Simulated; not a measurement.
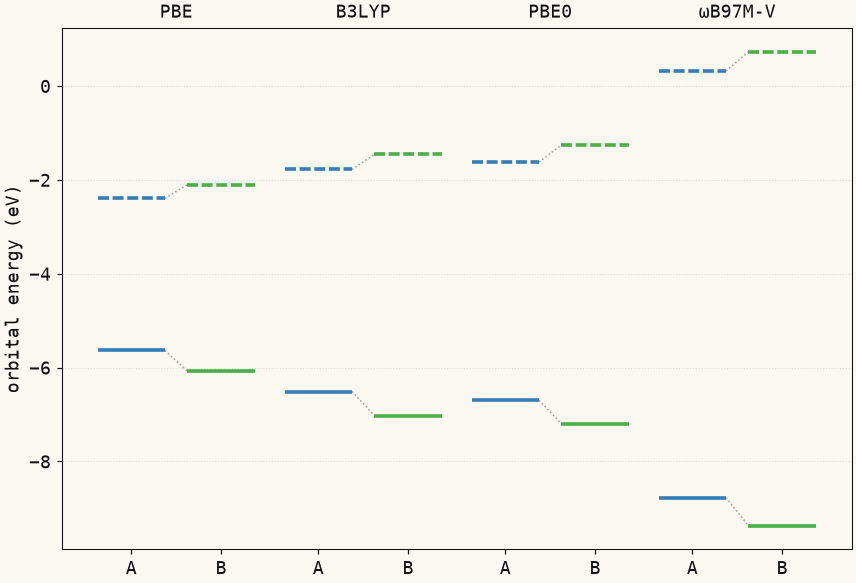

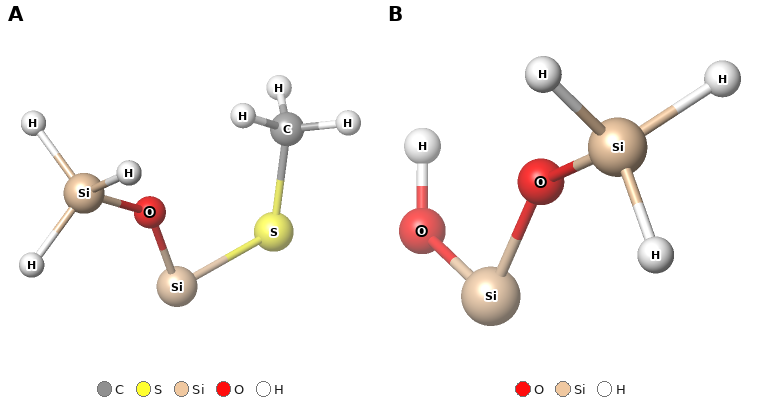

One change: A, CH₆OSSi₂ (SMILES CS[Si]O[SiH3]), becomes B, Si₂H₄O₂ (SMILES O[Si]O[SiH3]). CH₃S (bound through S) on Si is replaced by OH. HOMO (solid) and LUMO (dashed) computed in def2-TZVPP at PBE0-D4/def2-TZVP geometries, both minima by their frequencies, gas phase. Empty levels above zero depend strongly on the basis.

Question: What does the change do to HOMO and LUMO?

Answer: PBE: the HOMO falls by 0.44 eV, the LUMO rises by 0.29 eV, and the separation goes from 3.24 to 3.98 eV. B3LYP: the HOMO falls by 0.51 eV, the LUMO rises by 0.32 eV, and the separation goes from 4.73 to 5.57 eV. PBE0: the HOMO falls by 0.50 eV, the LUMO rises by 0.36 eV, and the separation goes from 5.08 to 5.94 eV. ωB97M-V: the HOMO falls by 0.60 eV, the LUMO rises by 0.41 eV, and the separation goes from 9.09 to 10.10 eV.

Question: Do the functionals agree on the effect?

Answer: They agree on the direction for both levels; the HOMO shift lies between −0.60 and −0.44 eV and the LUMO shift between 0.29 and 0.41 eV, while the separations themselves differ by up to 6.1 eV between functionals.

Note: one conformer of each flexible molecule.
